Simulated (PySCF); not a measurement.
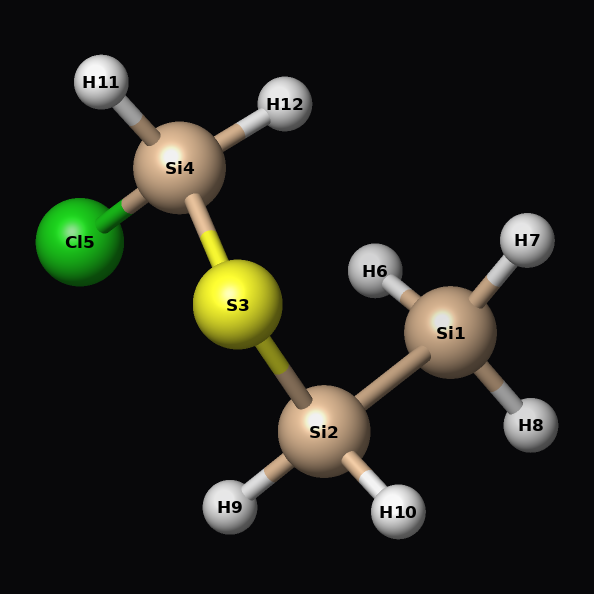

The geometry was computed by an optimisation with PBE0-D3(BJ)/def2-SVP. No frequency run is at hand to confirm it as a minimum. Method: delta-SCF UKS PBE, pcX-2 on the ionised atom, pcseg-1 elsewhere, spin-free X2C (PySCF 2.14.0).

Give the core-electron binding energies (to vacuum; p and d levels without spin–orbit splitting) of Si1 1s, Si1 2p, Si2 1s, Si2 2p, S3 1s, S3 2p, Si4 1s, Si4 2p, Cl5 1s, Cl5 2p.

| atom | level | binding energy (eV) |
| --- | --- | --- |
| Si1 | 1s | 1843.1 |
| Si1 | 2p | 106.3 |
| Si2 | 1s | 1843.5 |
| Si2 | 2p | 106.6 |
| S3 | 1s | 2472.5 |
| S3 | 2p | 168.4 |
| Si4 | 1s | 1844.6 |
| Si4 | 2p | 107.5 |
| Cl5 | 1s | 2824.0 |
| Cl5 | 2p | 205.5 |

The PySCF run behind this (12 atoms in its input) needed 43 s of wall time on one thread of Arm Neoverse V1, with a peak memory of 0.65 GiB. The host was shared with other jobs.
